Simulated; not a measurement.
# Layer-resolved density of states of three layers of 2H-WS₂

The density of states of three layers of 2H-WS₂, projected onto the atoms of each layer (PBE-D3(BJ), 18 × 18 k-points in the plane). Symbols along the top name the layers, the dashed line is the valence edge. The brightest or darkest 1 % of values share one colour.

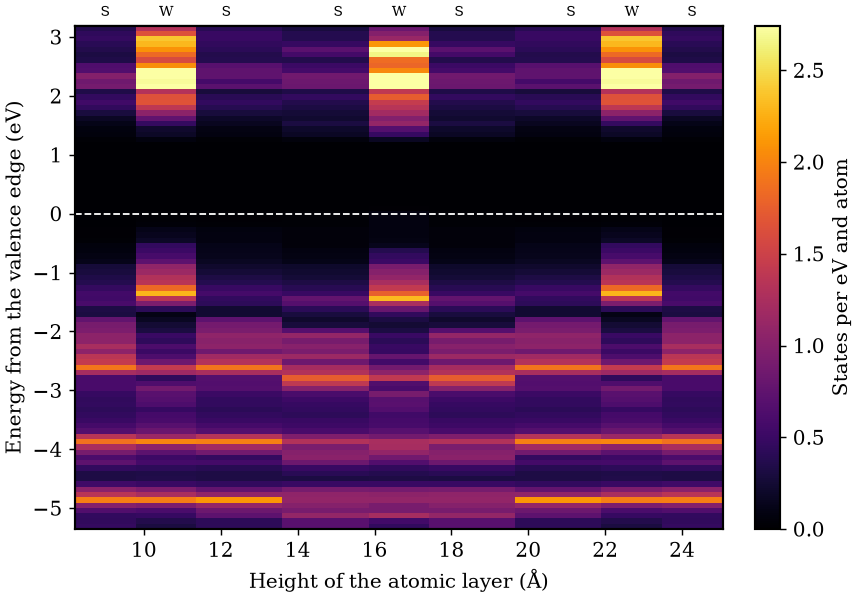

On this mesh of k-points the gap is 1.16 eV, and no layer has states in it. In the top 1 eV of the valence band the W layers at 10.6 and 22.7 Å have the most states per atom (0.42 per eV), in the lowest 1 eV of the conduction band the W layer at 16.6 Å (0.96). Only some of the empty bands were computed, so the map stops below the last of them and may lack states near its top. Spin–orbit coupling is left out.

The run (SCF, bands and DOS, PBE-D3(BJ), WS2, 9 atoms, k-mesh 18×18×1, cutoff 420 eV) took 29 s on 4 threads of Arm Neoverse V1, shared host.
